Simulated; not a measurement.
**Sb: one candidate structure**

Aim: relax Sb from this start, alpha-boron type (R-3m, No. 166), and see where it ends.

Computed with an electronic-structure code (DFT r2SCAN, scalar-relativistic, plane waves, PAW, unless a step's input says otherwise).

## Step 1: The structure to begin with

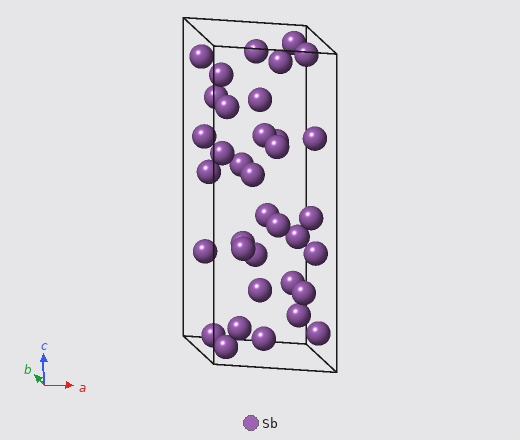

Start, viewed slightly off an axis; antimony purple. The cell drawn here is the conventional one.

Structure file:

```xyz
12
Lattice="4.0135 2.3172 6.8446 -4.0135 2.3172 6.8446 0.0000 -4.6344 6.8446" Properties=species:S:1:pos:R:3 pbc="T T T"
Sb   -2.5824    1.4909    4.6132
Sb    0.0000   -2.9819    4.6132
Sb    2.5824    1.4909    4.6132
Sb    2.5824   -1.4909   15.9207
Sb   -2.5824   -1.4909   15.9207
Sb    0.0000    2.9819   15.9207
Sb   -1.6432    0.9487    7.3440
Sb    0.0000   -1.8974    7.3440
Sb    1.6432    0.9487    7.3440
Sb    1.6432   -0.9487   13.1899
Sb   -1.6432   -0.9487   13.1899
Sb    0.0000    1.8974   13.1899
```

## Step 2: A first look at the start

Input file input.yaml:

```yaml
crystal:
  lattice:
    - [4.0135081383, 2.3172000041, 6.844645456]
    - [-4.0135081383, 2.3172000041, 6.844645456]
    - [0.0, -4.634400008, 6.844645456]
  atoms:
    - { symbol: Sb, position: [0.01019, 0.65361, 0.01019] }
    - { symbol: Sb, position: [0.01019, 0.01019, 0.65361] }
    - { symbol: Sb, position: [0.65361, 0.01019, 0.01019] }
    - { symbol: Sb, position: [0.98981, 0.34639, 0.98981] }
    - { symbol: Sb, position: [0.34639, 0.98981, 0.98981] }
    - { symbol: Sb, position: [0.98981, 0.98981, 0.34639] }
    - { symbol: Sb, position: [0.22118, 0.6306, 0.22118] }
    - { symbol: Sb, position: [0.22118, 0.22118, 0.6306] }
    - { symbol: Sb, position: [0.6306, 0.22118, 0.22118] }
    - { symbol: Sb, position: [0.77882, 0.3694, 0.77882] }
    - { symbol: Sb, position: [0.3694, 0.77882, 0.77882] }
    - { symbol: Sb, position: [0.77882, 0.77882, 0.3694] }
basis:
  ecutwfc: 500
kpoints:
  mp_grid: { grid: [3, 3, 3] }
hamiltonian:
  xc: r2scan
scf:
  occupations: { method: gaussian, width: 0.1 }
  lower_state_search: "off"
output:
  forces: true
  stress: true
  eigenvalues: true
```

Standard output, cut to the lines that bear on the results:

```text
Warning: RAYON_NUM_THREADS=4 ignored (pool sized by the plan → 4); use --threads N
[...]
Pseudopotentials: kind: paw
Pseudopotential: Sb, paw, valence charge 15, recommended cutoff 500 eV (meta_gga), Sb.paw
Functional definition: r2SCAN
[...]
Crystal: 12 atoms, lattice volume = 381.935 Å³
Basis set: ecut = 500 eV, 9733 PW (Γ), exchange–correlation on 256×256×256 points (64 copies of the dense FFT grid, shifted against one another)
Bands: 108, of which v1, the nominal top of the filled ones, is band 90 counted from 1 (89 counted from 0)
Symmetry: 12 space group operations
Space group: R-3m (ITA 166), of the structure as read, at distance tolerance 7.3e-5 Å
k-points: 6 of 27
[...]
SCF iter   1: F=-77979.515128 eV  HF=-77979.464353 eV  |F-HF|=5.08e-2  |Δ(HF+E_count)|=         —  Δρ=4.51e-3  dr2=9.50e-2  dr2_τ=1.57e-2  ethr=1.77e-3  ⟨swp⟩=7.2  Hψ=2526  notcnv=0  defer=6
[...]
SCF iter   8: F=-77979.556180 eV  HF=-77979.556180 eV  |F-HF|=1.41e-8  |Δ(HF+E_count)|=   2.47e-7  Δρ=2.09e-6  dr2=1.79e-8  dr2_τ=4.24e-10  ethr=5.56e-11  ⟨swp⟩=12.5  Hψ=2970  notcnv=0
[...]
SCF converged after 8 iterations
Free energy (F): -77979.556180 eV
[...]
E sigma→0 (E₀):  -77979.541109 eV
Entropy (-TS):   -0.030142 eV (-2.512 meV/atom)
Fermi energy:    9.460552 eV
[...]
--- Forces (eV/Å), atoms counted from 1 ---
  atom   1  Sb     0.93901179    -0.54213871    -0.06448810
  atom   2  Sb     0.00000000     1.08427742    -0.06448810
  atom   3  Sb    -0.93901179    -0.54213871    -0.06448810
  atom   4  Sb    -0.93901179     0.54213871     0.06448810
  atom   5  Sb     0.93901179     0.54213871     0.06448810
  atom   6  Sb    -0.00000000    -1.08427742     0.06448810
  atom   7  Sb     1.60652010    -0.92752481     0.45185972
  atom   8  Sb    -0.00000000     1.85504963     0.45185972
[...]
--- Stress (GPa, compression-positive) ---
       12.491148       0.000000       0.000000
        0.000000      12.491148       0.000000
        0.000000       0.000000      15.273935
  P = ⅓ Tr σ = 13.4187 GPa (134.187 kbar)
--- Band table (eV; the first three rows and the last of 6) ---
[...]
```

It took 11 s on 4 threads of an x86-64 CPU, shared host; peak memory 2.3 GiB.

Read-out: pressure 13.4 GPa, largest force 1.91 eV/Å, gap on this mesh none (metal). With stress or forces this large, a rough relaxation on a coarse mesh goes ahead of the careful one.

## Step 3: Coarse relaxation

input.yaml: that of step 2 with these lines changed.

```diff
@@ -31 +31,6 @@
   eigenvalues: true
+relax:
+  adjacent_minimum: "off"
+  f_tol: 0.04
+  max_steps: 70
+  cell: { stress_tol: 0.4 }
```

Standard output:

```text
Warning: RAYON_NUM_THREADS=4 ignored (pool sized by the plan → 4); use --threads N
Engine: dft, x86_64-unknown-linux-gnu
[... 3 set-up lines as earlier in the session ...]
  parameter k0 = 0.174
  parameter k1 = 0.065
  parameter a1 = 4.9479
  exchange = r2scan_x(k0 = k0, k1 = k1, a1 = a1)
  correlation = r2scan_c
Crystal: 12 atoms, lattice volume = 381.935 Å³
Basis set: ecut = 500 eV, 9733 PW (Γ), exchange–correlation on 256×256×256 points (64 copies of the dense FFT grid, shifted against one another)
Bands: 108, of which v1, the nominal top of the filled ones, is band 90 counted from 1 (89 counted from 0)
[... 2 set-up lines as earlier in the session ...]
k-points: 6 of 27
Non-local potential: Sb, projectors of the file, l = 0: 2, l = 1: 2, l = 2: 2, l = 3: 2
PAW form: soft (Blöchl's): semilocal exchange-correlation on the pseudo side does not see the compensation charge
PAW frozen core: Sb, regenerated for the run's functional (the file was generated under x = pbe(κ = 0.804, μ = 0.2195149727645171), c = pbe(β = 0.06672455060314922))
PAW one-centre angular grid: Sb, 590 points (default); XC on 160 Gauss nodes
Initial density: superposition of atomic densities (neutral atoms: chi_scale 0, normalization atom), corrected by the library's trained network
Initial wavefunctions: pseudopotential atomic-orbital guess
Functional: x = r2scan, c = r2scan; τ floored in thin density (d = 2e-4 eV/Å³)
SCF iter   1: F=-77979.515127 eV  HF=-77979.464351 eV  |F-HF|=5.08e-2  |Δ(HF+E_count)|=         —  Δρ=4.51e-3  dr2=9.50e-2  dr2_τ=1.57e-2  ethr=1.77e-3  ⟨swp⟩=7.2  Hψ=2526  notcnv=0  defer=6
preconditioner: auto → LDOS  [insulator: Δε(μ)=0.110 eV  Ē_g=8.515 eV  σ=0.100 eV  W_gap=0.50  n_scr=76 (ndim 8)  ℏωp=14.7 eV  f_vac=0.130  D(μ)=5.93/eV (n_scr^D=26)  ε∞_Penn≈4.0  β→1.0]
SCF iter   2: F=-77979.541667 eV  HF=-77979.562643 eV  |F-HF|=2.10e-2  |Δ(HF+E_count)|=   9.83e-2  Δρ=1.95e-3  dr2=2.52e-2  dr2_τ=5.17e-4  ethr=5.28e-5  ⟨swp⟩=2.2  Hψ=1364  notcnv=0  defer=59
SCF iter   3: F=-77979.553710 eV  HF=-77979.556972 eV  |F-HF|=3.26e-3  |Δ(HF+E_count)|=   5.67e-3  Δρ=7.96e-4  dr2=4.37e-3  dr2_τ=1.31e-4  ethr=1.40e-5  ⟨swp⟩=2.0  Hψ=1154  notcnv=0  defer=59
SCF iter   4: F=-77979.556273 eV  HF=-77979.556343 eV  |F-HF|=7.04e-5  |Δ(HF+E_count)|=   6.29e-4  Δρ=2.44e-4  dr2=2.14e-4  dr2_τ=1.12e-5  ethr=2.43e-6  ⟨swp⟩=2.0  Hψ=1152  notcnv=0  defer=59
SCF iter   5: F=-77979.556382 eV  HF=-77979.556372 eV  |F-HF|=9.39e-6  |Δ(HF+E_count)|=   2.91e-5  Δρ=6.14e-5  dr2=1.69e-5  dr2_τ=4.33e-7  ethr=1.19e-7  ⟨swp⟩=2.0  Hψ=1158  notcnv=0  defer=59
SCF iter   6: F=-77979.556179 eV  HF=-77979.556179 eV  |F-HF|=3.95e-7  |Δ(HF+E_count)|=   1.93e-4  Δρ=2.29e-5  dr2=2.97e-6  dr2_τ=1.10e-7  ethr=9.40e-9  ⟨swp⟩=2.0  Hψ=1156  notcnv=0  defer=58
SCF iter   7: F=-77979.556180 eV  HF=-77979.556180 eV  |F-HF|=1.83e-7  |Δ(HF+E_count)|=   1.00e-6  Δρ=7.33e-6  dr2=2.18e-7  dr2_τ=8.23e-9  ethr=1.65e-9  ⟨swp⟩=2.0  Hψ=1131  notcnv=0  defer=58
SCF iter   8: F=-77979.556180 eV  HF=-77979.556180 eV  |F-HF|=1.41e-8  |Δ(HF+E_count)|=   2.47e-7  Δρ=2.09e-6  dr2=1.79e-8  dr2_τ=4.24e-10  ethr=5.56e-11  ⟨swp⟩=12.5  Hψ=2970  notcnv=0
SCF 1 converged in 8 iterations: F = -77979.556180 eV  dr2 = 1.79e-8
relax step   1: F+E_penalty+E_count = -77979.55618022 eV  Δ(F+E_penalty+E_count) = +0.000e0 eV  max|allowed force component| = 1.855e0 eV/Å  Δτ_max = 0.0000 Å  P = +13.419 GPa  Ω = 381.935 Å³  (8 SCF iters, dr2 threshold 1.00e-7 eV, accepted)
[... from here on, the SCF cycles and remarks between the steps are left out ...]
relax step   2: F+E_penalty+E_count = -77982.97341045 eV  Δ(F+E_penalty+E_count) = -3.417e0 eV  max|allowed force component| = 7.167e-1 eV/Å  Δτ_max = 0.1154 Å  P = +2.380 GPa  Ω = 432.526 Å³  energy of the carried Pulay correction = -2.330e-3 eV  (9 SCF iters, dr2 threshold 1.20e-6 eV, accepted)
relax step   3: F+E_penalty+E_count = -77983.58721026 eV  Δ(F+E_penalty+E_count) = -6.138e-1 eV  max|allowed force component| = 3.192e-1 eV/Å  Δτ_max = 0.1777 Å  P = -0.425 GPa  Ω = 456.628 Å³  energy of the carried Pulay correction = -3.342e-3 eV  (9 SCF iters, dr2 threshold 1.20e-6 eV, accepted)
relax step   4: F+E_penalty+E_count = -77983.89391483 eV  Δ(F+E_penalty+E_count) = -3.067e-1 eV  max|allowed force component| = 1.689e-1 eV/Å  Δτ_max = 0.0922 Å  P = -0.165 GPa  Ω = 456.139 Å³  energy of the carried Pulay correction = -3.322e-3 eV  (8 SCF iters, dr2 threshold 1.20e-6 eV, accepted)
relax step   5: F+E_penalty+E_count = -77984.10388550 eV  Δ(F+E_penalty+E_count) = -2.100e-1 eV  max|allowed force component| = 1.836e-1 eV/Å  Δτ_max = 0.0580 Å  P = +0.137 GPa  Ω = 451.174 Å³  energy of the carried Pulay correction = -3.118e-3 eV  (7 SCF iters, dr2 threshold 1.20e-6 eV, accepted)
relax step   6: F+E_penalty+E_count = -77984.40591889 eV  Δ(F+E_penalty+E_count) = -3.020e-1 eV  max|allowed force component| = 2.785e-1 eV/Å  Δτ_max = 0.0560 Å  P = +0.188 GPa  Ω = 441.741 Å³  energy of the carried Pulay correction = -2.724e-3 eV  (7 SCF iters, dr2 threshold 1.20e-6 eV, accepted)
relax step   7: F+E_penalty+E_count = -77984.79155587 eV  Δ(F+E_penalty+E_count) = -3.856e-1 eV  max|allowed force component| = 3.121e-1 eV/Å  Δτ_max = 0.0774 Å  P = +0.415 GPa  Ω = 430.782 Å³  energy of the carried Pulay correction = -2.255e-3 eV  (7 SCF iters, dr2 threshold 1.20e-6 eV, accepted)
relax step   8: F+E_penalty+E_count = -77985.10013900 eV  Δ(F+E_penalty+E_count) = -3.086e-1 eV  max|allowed force component| = 3.091e-1 eV/Å  Δτ_max = 0.0763 Å  P = +1.064 GPa  Ω = 417.097 Å³  energy of the carried Pulay correction = -1.651e-3 eV  (6 SCF iters, dr2 threshold 1.20e-6 eV, accepted)
relax step   9: F+E_penalty+E_count = -77985.24851895 eV  Δ(F+E_penalty+E_count) = -1.484e-1 eV  max|allowed force component| = 4.454e-1 eV/Å  Δτ_max = 0.2000 Å  P = +1.374 GPa  Ω = 411.848 Å³  energy of the carried Pulay correction = -1.413e-3 eV  (8 SCF iters, dr2 threshold 1.20e-6 eV, accepted)
relax step  10: F+E_penalty+E_count = -77985.43657722 eV  Δ(F+E_penalty+E_count) = -1.881e-1 eV  max|allowed force component| = 3.921e-1 eV/Å  Δτ_max = 0.1944 Å  P = +0.157 GPa  Ω = 412.627 Å³  energy of the carried Pulay correction = -1.449e-3 eV  (8 SCF iters, dr2 threshold 1.20e-6 eV, accepted)
relax step  11: F+E_penalty+E_count = -77985.49016941 eV  Δ(F+E_penalty+E_count) = -5.359e-2 eV  max|allowed force component| = 7.343e-2 eV/Å  Δτ_max = 0.0529 Å  P = +0.033 GPa  Ω = 412.830 Å³  energy of the carried Pulay correction = -1.458e-3 eV  (7 SCF iters, dr2 threshold 1.20e-6 eV, accepted)
relax step  12: F+E_penalty+E_count = -77985.49135871 eV  Δ(F+E_penalty+E_count) = -1.189e-3 eV  max|allowed force component| = 5.895e-2 eV/Å  Δτ_max = 0.0507 Å  P = +0.152 GPa  Ω = 411.426 Å³  energy of the carried Pulay correction = -1.394e-3 eV  (7 SCF iters, dr2 threshold 3.37e-7 eV, accepted)
relax step  13: F+E_penalty+E_count = -77985.49690320 eV  Δ(F+E_penalty+E_count) = -5.544e-3 eV  max|allowed force component| = 4.536e-3 eV/Å  Δτ_max = 0.0189 Å  P = -0.024 GPa  Ω = 413.177 Å³  energy of the carried Pulay correction = -1.474e-3 eV  (7 SCF iters, dr2 threshold 2.17e-7 eV, accepted)
relax step  14: F+E_penalty+E_count = -77985.50886822 eV  Δ(F+E_penalty+E_count) = -1.197e-2 eV  max|allowed force component| = 4.911e-3 eV/Å  Δτ_max = 0.0000 Å  P = +0.002 GPa  Ω = 413.177 Å³  stress off target by 8.23e-3 GPa  SCF on the basis re-selected at this cell (its energy is not comparable with the rows above)  (4 SCF iters)
basis re-selected at this cell: Δ(F+E_penalty+E_count) = -1.197e-2 eV, ΔP = +0.026 GPa vs the last step (what re-selecting the basis moved, of the pressure what is left beyond the Pulay correction that the steps carried, after the strain that the cell walked since its last selection, with what the two solves' SCF thresholds leave and, on support functions, any second-order correction that the steps lacked; it is no measure of the basis error at this ecutwfc). The dense FFT grid was sized anew with the basis: this SCF ran on 60×60×60 points, the steps before it on 64×64×64, so part of this shift can come from that change (see relax.cell in the input reference). This SCF's stress stands 8.23e-3 GPa from its target on what of the cell is left free (relax.cell.stress_tol is 4.00e-1 GPa) and its largest allowed force component is 4.91e-3 eV/Å (relax.f_tol is 4.00e-2 eV/Å): within both
SCF converged after 4 iterations
Free energy (F): -77985.508868 eV
Harris-Foulkes:  -77985.508868 eV  (|F-HF|=5.44e-9)
Internal energy: -77985.457582 eV  (E = F + TS)
E sigma→0 (E₀):  -77985.483225 eV
Entropy (-TS):   -0.051286 eV (-4.274 meV/atom)
Fermi energy:    7.930880 eV
--- Per-component energies (eV) ---
  E_band       = -2472.743370
  E_kinetic    = 2466.289738
  E_local      = -21528.247029  (includes V_loc(G=0)·N_el)
  E_nonlocal   = 4351.727961
  E_hartree    = 9725.256488
  E_xc         = -1521.520977
  E_vxc        = -1225.512731  (∫ρ·V_xc dr)
  E_paw        = -55217.774463  (= ΣΔE_a)
  E_vpaw       = -6071.511751  (= ΣTr[D̂ρ^β])
  E_aug_tail   = -0.000008  (compensation charges beyond the density's cutoff)
  E_vtau       = 83.996463  (kinetic-family band-sum trace: ∫τ·v_τ [+ j·A + Jᵃ·Aᵃ] dr)
  E_ewald      = -16267.261736
  E_core_change = 6.072444  (= ΣΔE_core)
  E_smearing   = -0.051286  (= −TS)
  E_closure    = -0.000000  (closes the sum)
  Σ components = -77985.508868   (vs F -77985.508868, Δ=0.00e0)
--- Forces (eV/Å), atoms counted from 1 ---
  atom   1  Sb    -0.00233999     0.00135099     0.00276761
  atom   2  Sb    -0.00000000    -0.00270199     0.00276761
  atom   3  Sb     0.00233999     0.00135099     0.00276761
  atom   4  Sb     0.00233999    -0.00135099    -0.00276761
  atom   5  Sb    -0.00233999    -0.00135099    -0.00276761
  atom   6  Sb     0.00000000     0.00270199    -0.00276761
  atom   7  Sb    -0.00210477     0.00121519    -0.00491054
  atom   8  Sb     0.00000000    -0.00243038    -0.00491054
  atom   9  Sb     0.00210477     0.00121519    -0.00491054
  atom  10  Sb     0.00210477    -0.00121519     0.00491054
  atom  11  Sb    -0.00210477    -0.00121519     0.00491054
  atom  12  Sb     0.00000000     0.00243038     0.00491054
  max |Σ_I F_I| component: 9.54e-18 eV/Å
--- Stress (GPa, compression-positive) ---
        0.006919       0.000000       0.000000
        0.000000       0.006919      -0.000000
        0.000000      -0.000000      -0.008226
  P = ⅓ Tr σ = 0.0019 GPa (0.019 kbar)
--- Band table (eV; the first three rows and the last of 6) ---
  k-point 0: bands = ["-22.0964", "-22.0893", "-22.0893", "-22.0565", "-22.0504", "-22.0432", "-22.0432", "-22.0251", "-22.0226", "-22.0119", "-22.0119", "-22.0117", "-22.0117", "-22.0020", "-21.9906", "-21.9906", "-21.9841", "-21.9841", "-21.9526", "-21.9500", "-21.9500", "-21.9460", "-21.9460", "-21.9372", "-21.9372", "-21.9338", "-21.9338", "-21.9318", "-21.9310", "-21.9300", "-21.9298", "-21.9206", "-21.9206", "-21.9068", "-21.9062", "-21.9062", "-21.8951", "-21.8934", "-21.8890", "-21.8890", "-21.8881", "-21.8881", "-21.8824", "-21.8824", "-21.8819", "-21.8819", "-21.8798", "-21.8784", "-21.8729", "-21.8729", "-21.8620", "-21.8620", "-21.8605", "-21.8493", "-21.8493", "-21.8488", "-21.8484", "-21.8373", "-21.8373", "-21.8315", "-4.7194", "-2.5414", "-2.5414", "-2.5382", "-2.3847", "-2.3847", "-2.2230", "-0.7614", "-0.7614", "-0.5561", "0.7833", "0.7833", "2.4979", "4.0238", "4.0349", "4.6652", "4.6652", "4.8101", "5.3858", "5.4097", "5.4097", "5.7036", "5.9199", "5.9199", "6.1103", "6.1103", "6.6488", "6.6488", "7.9050", "7.9050", "8.2086", "8.2086", "8.3464", "8.5756", "9.1279", "9.2819", "9.2819", "10.2759", "10.2759", "11.5059", "11.9470", "11.9470", "12.1064", "12.3564", "12.4965", "12.5901", "12.5901", "13.4112"]
[... 3 lines left out ...]
--- Relaxed structure (13 steps of the walk, 13 accepted, 1 SCFs on fresh bases) ---
  F+E_penalty+E_count = -77985.50886822 eV   max|allowed force component| = 4.911e-3 eV/Å   (the final SCF, on the basis selected at the relaxed cell)
  cell:  # Å, volume = 413.1771 Å³
    - [4.700761524793527, 2.7139859317620645, 5.397706025743362]
    - [-4.700761524793527, 2.7139859317620645, 5.397706025743362]
    - [2.620221608380406e-34, -5.427971863445269, 5.3977060257830125]
  atoms:
    - { symbol: Sb, position: [0.035821101574599556, 0.6566028426709893, 0.03582110157459953] }
    - { symbol: Sb, position: [0.035821101574599445, 0.035821101574599445, 0.6566028426709893] }
    - { symbol: Sb, position: [0.6566028426709893, 0.035821101574599556, 0.03582110157459953] }
    - { symbol: Sb, position: [0.9641788984254005, 0.3433971573290108, 0.9641788984254004] }
    - { symbol: Sb, position: [0.3433971573290108, 0.9641788984254005, 0.9641788984254004] }
    - { symbol: Sb, position: [0.9641788984254004, 0.9641788984254004, 0.34339715732901066] }
    - { symbol: Sb, position: [0.28668527241400166, 0.6086760479058876, 0.2866852724140016] }
    - { symbol: Sb, position: [0.2866852724140015, 0.2866852724140015, 0.6086760479058875] }
    - { symbol: Sb, position: [0.6086760479058876, 0.28668527241400166, 0.2866852724140016] }
    - { symbol: Sb, position: [0.7133147275859983, 0.3913239520941127, 0.7133147275859983] }
    - { symbol: Sb, position: [0.3913239520941127, 0.7133147275859983, 0.7133147275859983] }
    - { symbol: Sb, position: [0.7133147275859982, 0.7133147275859982, 0.3913239520941124] }
```

It took 3 min on 4 threads of an x86-64 CPU, shared host; peak memory 2.3 GiB.

The steps of the relaxation:

| step | E - E(step 1) (eV/cell) | largest force component (eV/Å) | pressure (GPa) | volume (Å³) |
| --- | --- | --- | --- | --- |
| 1 | 0.0000 | 1.8550 | 13.42 | 381.94 |
| 2 | -3.4172 | 0.7167 | 2.38 | 432.53 |
| 3 | -4.0310 | 0.3192 | -0.42 | 456.63 |
| 4 | -4.3377 | 0.1689 | -0.16 | 456.14 |
| 5 | -4.5477 | 0.1836 | 0.14 | 451.17 |
| 6 | -4.8497 | 0.2785 | 0.19 | 441.74 |
| 7 | -5.2354 | 0.3121 | 0.41 | 430.78 |
| 8 | -5.5440 | 0.3091 | 1.06 | 417.10 |
| 9 | -5.6923 | 0.4454 | 1.37 | 411.85 |
| 10 | -5.8804 | 0.3921 | 0.16 | 412.63 |
| 11 | -5.9340 | 0.0734 | 0.03 | 412.83 |
| 12 | -5.9352 | 0.0589 | 0.15 | 411.43 |
| 13 | -5.9407 | 0.0045 | -0.02 | 413.18 |
| 14 | -5.9527 | 0.0049 | 0.00 | 413.18 |

Step 1 is the start. Step 14 repeats the geometry before it on a plane-wave basis chosen anew for that cell, so its energy need not be comparable with the rows above.

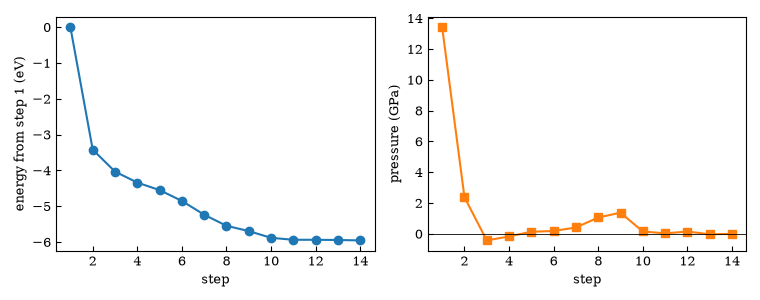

Energy and pressure along the relaxation.

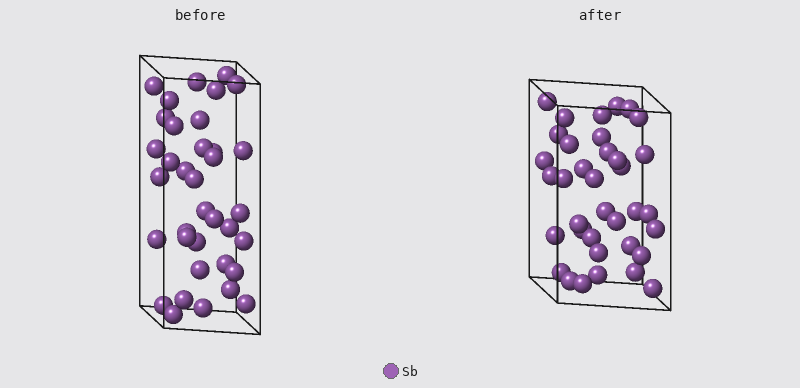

Before and after, at one scale.

Lengths and angles in the start's conventional setting:

|  | before | after | change |
| --- | --- | --- | --- |
| a (Å) | 8.027 | 9.402 | +17.1 % |
| b (Å) | 8.027 | 9.402 | +17.1 % |
| c (Å) | 20.534 | 16.193 | -21.1 % |
| volume (Å³/atom) | 31.83 | 34.43 | +8.2 % |
| shortest distance (Å) | 2.728 | 2.791 | +2.3 % |
| space group (0.01 Å) | R-3m | R-3m | same |

Forces and stress were held to the start's 12 operations: a distortion of lower symmetry was not tested.

[end of part 1 of 2]
